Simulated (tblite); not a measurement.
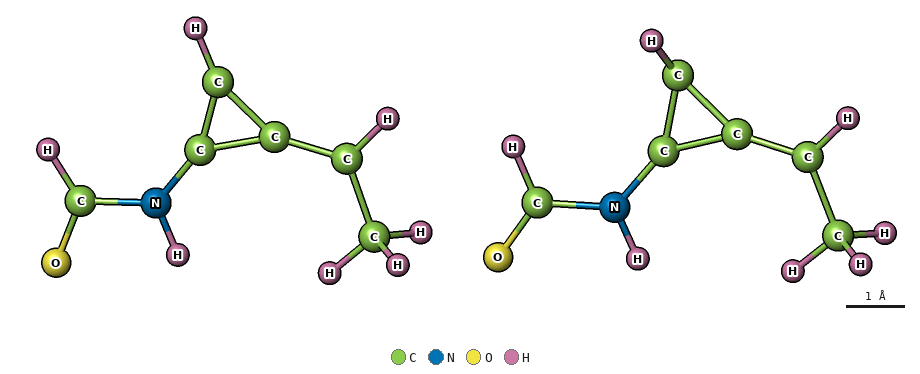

Two geometries of C6H7NO (charge −1, multiplicity 2), drawn at one scale. One is the start of a relaxation, the other its converged end. The picture is a ball-and-stick view, seen at a tilt.

These are results of GFN2-xTB geometry optimisation, gas phase in tblite 0.8.0, not measurements. 

> Which of the two is the end point?

The right one is the relaxed one. The largest move after the best rigid fit is that of the O atom, 0.34 Å. By element the largest moves are O 0.34 Å, H 0.33 Å, C 0.29 Å, N 0.11 Å. Some distances before and after: C–C 1.309 → 1.417 Å, C–C 1.377 → 1.457 Å, C–C 1.372 → 1.414 Å, C–N 1.312 → 1.346 Å. Among the angles between lasting bonds that change: C–C–H 154.6° → 131.3°, C–C–H 143.9° → 132.1°, N–C–O 113.0° → 122.8°. The energy falls by 15.8 kcal/mol in 75 geometry steps.

Timing: the GFN2-xTB geometry optimisation behind this (15 atoms in its input) took 1.2 s on one thread of Intel Xeon at 2.5 GHz, with a peak memory of 0.18 GiB. The host was shared with other jobs, which can slow a run.
